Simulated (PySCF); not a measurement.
# AuCl4−: NMR shieldings

Wanted: NMR shieldings for AuCl4− (`[Cl][Au-]([Cl])([Cl])[Cl]`).

Programs: PySCF 2.14.0, with routines of our own; each step states its level. All values are computed. Atoms count from 0.

## (1) The starting structure

5 atoms, charge -1, multiplicity 1; geometry from: GFN2-xTB.

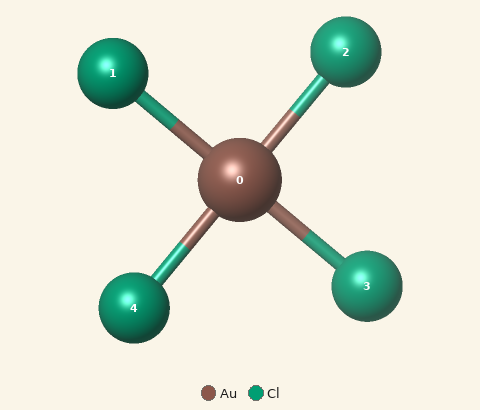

The starting geometry (gold brown, chlorine teal); sticks join atoms by distance alone.

## (2) Optimising the geometry at PBE0-D3(BJ)/def2-SVP

The job: settings as JSON, then the geometry in Å.

```
{"job": {"xc": "PBE0", "basis": "def2-SVP", "d3": "d3bj", "grid": 1, "maxiter": 30, "kind": "geom"}, "charge": -1, "multiplicity": 1}
Au     0.000190    -0.000200     0.018550
Cl     2.269640    -0.025560    -0.000610
Cl     0.024020     2.268030     0.004640
Cl    -2.267960     0.026890    -0.008280
Cl    -0.025900    -2.269150    -0.014300
```

Command:

```
> OMP_NUM_THREADS=1 python heavy_run.py task.json out
```

One launch serves the whole session: the jobs run in the order shown.

What it wrote:

```text
step   0  E = -1975.53549779  max force = 0.016602
step   1  E = -1975.53850287  max force = 0.001275
step   2  E = -1975.53852538  max force = 0.000718
step   3  E = -1975.53852618  max force = 0.000779
step   4  E = -1975.53853744  max force = 0.000172
optimisation converged
```

Run time: 32 s. Hardware: 1 thread of Arm Neoverse V1, shared host; peak memory 0.4 GiB.

The steps of the relaxation:

```csv
step,energy from step 0 (eV),largest force component (eV/Å)
0,0.0000,0.8537
1,-0.0818,0.0656
2,-0.0824,0.0369
3,-0.0824,0.0401
4,-0.0827,0.0088
```

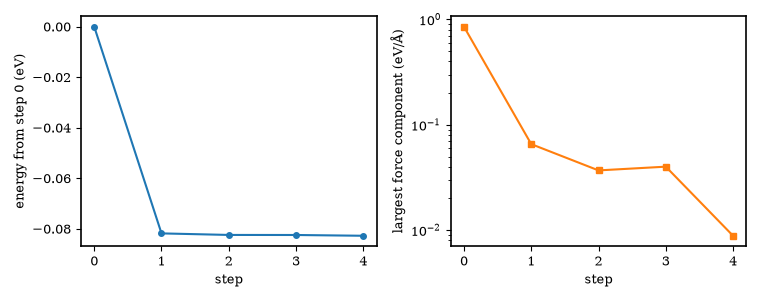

Energy and force, step by step.

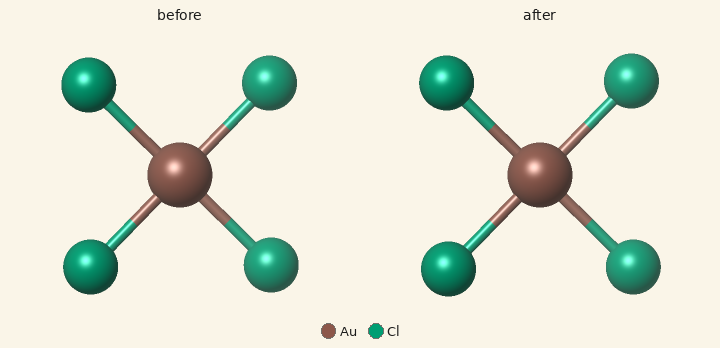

Before and after, at one scale.

Close pairs (by a distance rule), those that changed most:

```csv
bond,before (Å),after (Å),change (Å)
Au0–Cl2,2.268,2.320,+0.051
Au0–Cl3,2.268,2.320,+0.051
Au0–Cl4,2.269,2.320,+0.050
Au0–Cl1,2.270,2.320,+0.050
```

The final coordinates are the input of the step that follows.

```csv
at the end point,value
point group (found at 0.08 Å tolerance),D4h
"rotational constants (GHz, main isotopes)","1.343, 1.343, 0.671"
```

## (3) NMR shieldings: PBE/pcSseg-1 Au:x2c-TZVPall-2c, spin–orbit

The job: settings as JSON, then the geometry in Å.

```
{"job": {"xc": "PBE", "basis": {"default": "pcSseg-1", "Au": "x2c-TZVPall-2c"}, "rel": "so", "kind": "hnmr"}, "charge": -1, "multiplicity": 1}
Au    -0.000009    -0.000018     0.001286
Cl     2.319624    -0.025551     0.003781
Cl     0.025796     2.319602     0.009709
Cl    -2.319649     0.025609    -0.004319
Cl    -0.025773    -2.319631    -0.010457
```

Method: PBE/pcSseg-1 Au:x2c-TZVPall-2c GIAO NMR shielding, X2C with spin-orbit coupling, screened-nuclear two-electron part, Gaussian nuclei, gas phase.

What it wrote:

```text
spin-free SCF
coarse grid: 34200 points
cycle   1  E = -20859.3134031448  dE =  5.338e-01  |g| = 1.758e+00  |ddm| = 2.512e+00
cycle   2  E = -20856.7509913908  dE =  2.562e+00  |g| = 4.418e+00  |ddm| = 5.893e+00
cycle   3  E = -20859.8040822869  dE = -3.053e+00  |g| = 5.779e-01  |ddm| = 4.824e+00
cycle   4  E = -20859.8571383418  dE = -5.306e-02  |g| = 1.055e-01  |ddm| = 3.841e-01
cycle   5  E = -20859.8598036806  dE = -2.665e-03  |g| = 4.043e-02  |ddm| = 1.814e-01
cycle   6  E = -20859.8602252011  dE = -4.215e-04  |g| = 8.202e-03  |ddm| = 5.228e-02
cycle   7  E = -20859.8602334763  dE = -8.275e-06  |g| = 3.204e-03  |ddm| = 6.176e-03
cycle   8  E = -20859.8602356324  dE = -2.156e-06  |g| = 4.257e-04  |ddm| = 3.248e-03
final grid: 62576 points
cycle   9  E = -20859.8520073039  dE =  2.121e-07  |g| = 1.261e-03  |ddm| = 1.956e-03
cycle  10  E = -20859.8520049235  dE =  2.380e-06  |g| = 3.448e-03  |ddm| = 4.732e-03
cycle  11  E = -20859.8520076580  dE = -2.735e-06  |g| = 1.637e-04  |ddm| = 3.487e-03
cycle  12  E = -20859.8520076624  dE = -4.387e-09  |g| = 6.377e-05  |ddm| = 1.999e-04
converged SCF energy = -20859.8520076624
two-component SCF
cycle   1  E = -20848.9220495772  dE = -2.085e+04  |FDS-SDF| = 4.268e+02
cycle   2  E = -20878.7119777705  dE = -2.979e+01  |FDS-SDF| = 6.618e-01
cycle   3  E = -20878.7121056660  dE = -1.279e-04  |FDS-SDF| = 9.456e-02
cycle   4  E = -20878.7103404361  dE =  1.765e-03  |FDS-SDF| = 1.036e-01
cycle   5  E = -20878.7122760746  dE = -1.936e-03  |FDS-SDF| = 4.596e-02
cycle   6  E = -20878.7124923176  dE = -2.162e-04  |FDS-SDF| = 4.455e-03
cycle   7  E = -20878.7124973330  dE = -5.015e-06  |FDS-SDF| = 6.832e-04
cycle   8  E = -20878.7124974035  dE = -7.046e-08  |FDS-SDF| = 2.685e-04
cycle   9  E = -20878.7124974255  dE = -2.202e-08  |FDS-SDF| = 5.197e-05
converged, E = -20878.7124974255

Field gradients (au) and densities at the nuclei (bohr^-3)
atom        Vxx        Vyy        Vzz        centre      nuclear mean
  0 Au     0.3495     0.3499    -0.6994    2098476.497    1957185.713
  1 Cl    -1.4173    -1.8448     3.2620       2816.952       2816.900
  2 Cl    -1.4173    -1.8448     3.2622       2816.952       2816.900
  3 Cl    -1.4173    -1.8447     3.2620       2816.952       2816.900
  4 Cl    -1.4172    -1.8447     3.2619       2816.952       2816.900
without picture change
  0 Au                           0.8743                   5569992.885

Core orbital energies (eV)
atom   shell        mean    spread
  0 Au 1s       -80445.754   0.000
  0 Au 2s       -14189.638   0.000
  0 Au 3s        -3348.424   0.000
  0 Au 4s         -725.426   0.000
  0 Au 5s         -107.013   0.000
  0 Au 2p1/2    -13605.344   0.000
  0 Au 2p3/2    -11780.535   0.042
  0 Au 3p1/2     -3086.666   0.000
  0 Au 3p3/2     -2683.219   0.067
  0 Au 4p1/2      -613.807   0.000
  0 Au 4p3/2      -517.019   0.194
  0 Au 5p1/2       -70.767   0.000
  0 Au 5p3/2       -54.331   0.608
  0 Au 3d3/2     -2249.219   0.061
  0 Au 3d5/2     -2162.656   0.080
  0 Au 4d3/2      -334.465   0.203
  0 Au 4d5/2      -316.321   0.272
  0 Au 4f5/2       -81.701   0.305
  0 Au 4f7/2       -77.975   0.340
  1 Cl 1s        -2744.321   0.000
  1 Cl 2s         -246.857   0.000
  1 Cl 3s          -15.758   0.000
  1 Cl 2p1/2      -187.034   0.000
  1 Cl 2p3/2      -185.380   0.176
  2 Cl 1s        -2744.322   0.000
  2 Cl 2s         -246.857   0.000
  2 Cl 3s          -15.758   0.000
  2 Cl 2p1/2      -187.035   0.000
  2 Cl 2p3/2      -185.381   0.176
  3 Cl 1s        -2744.321   0.000
  3 Cl 2s         -246.857   0.000
  3 Cl 3s          -15.758   0.000
  3 Cl 2p1/2      -187.034   0.000
  3 Cl 2p3/2      -185.380   0.176
  4 Cl 1s        -2744.320   0.000
  4 Cl 2s         -246.856   0.000
  4 Cl 3s          -15.757   0.000
  4 Cl 2p1/2      -187.034   0.000
  4 Cl 2p3/2      -185.379   0.176

Shielding tensors (ppm)
atom      isotropic    diamagn.    paramagn.     s11        s22        s33       span
  0 Au     5400.79     8447.64    -3046.85    2712.10    6744.91    6745.35    4033.25
  1 Cl      598.21     1122.67     -524.45     115.34     566.22    1113.07     997.73
  2 Cl      598.21     1122.67     -524.46     115.36     566.19    1113.07     997.71
  3 Cl      598.21     1122.67     -524.45     115.35     566.21    1113.08     997.73
  4 Cl      598.22     1122.67     -524.45     115.33     566.22    1113.09     997.75
```

It took 2.1 min on 1 thread of Arm Neoverse V1, shared host; peak memory 1.1 GiB.

In short:

```csv
quantity,value
energy from spin-orbit coupling,-18.8605 Eh
```

## (4) NMR shieldings: PBE/pcSseg-1 Au:x2c-TZVPall-2c, spin-free

The job: settings as JSON, then the geometry in Å.

```
{"job": {"xc": "PBE", "basis": {"default": "pcSseg-1", "Au": "x2c-TZVPall-2c"}, "rel": "sf", "kind": "hnmr"}, "charge": -1, "multiplicity": 1}
Au    -0.000009    -0.000018     0.001286
Cl     2.319624    -0.025551     0.003781
Cl     0.025796     2.319602     0.009709
Cl    -2.319649     0.025609    -0.004319
Cl    -0.025773    -2.319631    -0.010457
```

With the program's defaults for keys left out, this is: PBE/pcSseg-1 Au:x2c-TZVPall-2c GIAO NMR shielding, spin-free X2C, Gaussian nuclei, gas phase.

What it wrote:

```text
spin-free SCF
coarse grid: 34200 points
cycle   1  E = -20859.3134031448  dE =  5.338e-01  |g| = 1.758e+00  |ddm| = 2.512e+00
cycle   2  E = -20856.7509913908  dE =  2.562e+00  |g| = 4.418e+00  |ddm| = 5.893e+00
cycle   3  E = -20859.8040822869  dE = -3.053e+00  |g| = 5.779e-01  |ddm| = 4.824e+00
cycle   4  E = -20859.8571383418  dE = -5.306e-02  |g| = 1.055e-01  |ddm| = 3.841e-01
cycle   5  E = -20859.8598036806  dE = -2.665e-03  |g| = 4.043e-02  |ddm| = 1.814e-01
cycle   6  E = -20859.8602252011  dE = -4.215e-04  |g| = 8.202e-03  |ddm| = 5.228e-02
cycle   7  E = -20859.8602334763  dE = -8.275e-06  |g| = 3.204e-03  |ddm| = 6.176e-03
cycle   8  E = -20859.8602356324  dE = -2.156e-06  |g| = 4.257e-04  |ddm| = 3.248e-03
final grid: 62576 points
cycle   9  E = -20859.8520073039  dE =  2.121e-07  |g| = 1.261e-03  |ddm| = 1.956e-03
cycle  10  E = -20859.8520049235  dE =  2.380e-06  |g| = 3.448e-03  |ddm| = 4.732e-03
cycle  11  E = -20859.8520076580  dE = -2.735e-06  |g| = 1.637e-04  |ddm| = 3.487e-03
cycle  12  E = -20859.8520076624  dE = -4.387e-09  |g| = 6.377e-05  |ddm| = 1.999e-04
converged SCF energy = -20859.8520076624
check of the scalar solution
cycle   1  E = -20859.8520076623  dE = -2.086e+04  |FDS-SDF| = 6.377e-05
cycle   2  E = -20859.8520076557  dE =  6.581e-09  |FDS-SDF| = 1.625e-04
cycle   3  E = -20859.8520076635  dE = -7.782e-09  |FDS-SDF| = 6.345e-06
converged, E = -20859.8520076635

Field gradients (au) and densities at the nuclei (bohr^-3)
atom        Vxx        Vyy        Vzz        centre      nuclear mean
  0 Au     0.6279     0.6282    -1.2562    2084964.611    1943955.373
  1 Cl    -1.4331    -1.8664     3.2995       2816.969       2816.917
  2 Cl    -1.4331    -1.8664     3.2995       2816.969       2816.917
  3 Cl    -1.4331    -1.8663     3.2995       2816.969       2816.917
  4 Cl    -1.4331    -1.8663     3.2995       2816.969       2816.917
without picture change
  0 Au                           0.9138                   5570168.079

Core orbital energies (eV)
atom   shell        mean    spread
  0 Au 1s       -80466.074   0.000
  0 Au 2s       -14194.298   0.000
  0 Au 3s        -3349.786   0.000
  0 Au 4s         -725.747   0.000
  0 Au 5s         -106.982   0.000
  0 Au 2p       -12327.352   0.063
  0 Au 3p        -2805.295   0.099
  0 Au 4p         -546.141   0.280
  0 Au 5p          -59.132   0.878
  0 Au 3d        -2197.734   0.097
  0 Au 4d         -323.606   0.359
  0 Au 4f          -79.647   0.351
  1 Cl 1s        -2744.324   0.000
  1 Cl 2s         -246.859   0.000
  1 Cl 3s          -15.752   0.000
  1 Cl 2p         -185.933   0.292
  2 Cl 1s        -2744.323   0.000
  2 Cl 2s         -246.859   0.000
  2 Cl 3s          -15.752   0.000
  2 Cl 2p         -185.933   0.292
  3 Cl 1s        -2744.323   0.000
  3 Cl 2s         -246.859   0.000
  3 Cl 3s          -15.752   0.000
  3 Cl 2p         -185.933   0.292
  4 Cl 1s        -2744.324   0.000
  4 Cl 2s         -246.859   0.000
  4 Cl 3s          -15.752   0.000
  4 Cl 2p         -185.933   0.292

Shielding tensors (ppm)
atom      isotropic    diamagn.    paramagn.     s11        s22        s33       span
  0 Au     5203.01     9776.04    -4573.02    2607.62    6500.51    6500.91    3893.29
  1 Cl      650.39     1140.24     -489.86     191.27     681.22    1078.66     887.39
  2 Cl      650.38     1140.24     -489.87     191.25     681.21    1078.66     887.41
  3 Cl      650.38     1140.24     -489.86     191.27     681.21    1078.67     887.39
  4 Cl      650.39     1140.24     -489.85     191.29     681.21    1078.67     887.38
```

Run time: 32 s. Hardware: 1 thread of Arm Neoverse V1, shared host; peak memory 0.92 GiB.

## (5) Shieldings side by side

```csv
run,Au0,Cl4,Cl1,Cl3,Cl2,time
"step 3, PBE/pcSseg-1 Au:x2c-TZVPall-2c, spin–orbit",5400.8,598.2,598.2,598.2,598.2,2.1 min
"step 4, PBE/pcSseg-1 Au:x2c-TZVPall-2c, spin-free",5203.0,650.4,650.4,650.4,650.4,32 s
```

## (6) Results

```
                                                                            quantity                                                       value
                                                                         point group                                                         D4h
                                                rotational constants (main isotopes)                                        1.34, 1.34, 0.67 GHz
energy from spin-orbit coupling (step 3, PBE/pcSseg-1 Au:x2c-TZVPall-2c, spin–orbit)                                                 -18.8605 Eh
                     shieldings (step 3, PBE/pcSseg-1 Au:x2c-TZVPall-2c, spin–orbit)  Au0 5400.8, Cl1 598.2, Cl2 598.2, Cl3 598.2, Cl4 598.2 ppm
                      shieldings (step 4, PBE/pcSseg-1 Au:x2c-TZVPall-2c, spin-free)  Au0 5203.0, Cl1 650.4, Cl2 650.4, Cl3 650.4, Cl4 650.4 ppm
```

What this shows: Over 4 steps the energy fell by 0.083 eV; of the bonded pairs, Au0–Cl2 (with another pair as far) changed most, 2.268 to 2.320 Å. No frequency check was run at this level, so the end point may be a saddle. In step 3, Au0 has the widest tensor, 4033 ppm. Au0 moves most between the runs, by 198 ppm; the labels say what changes from run to run.
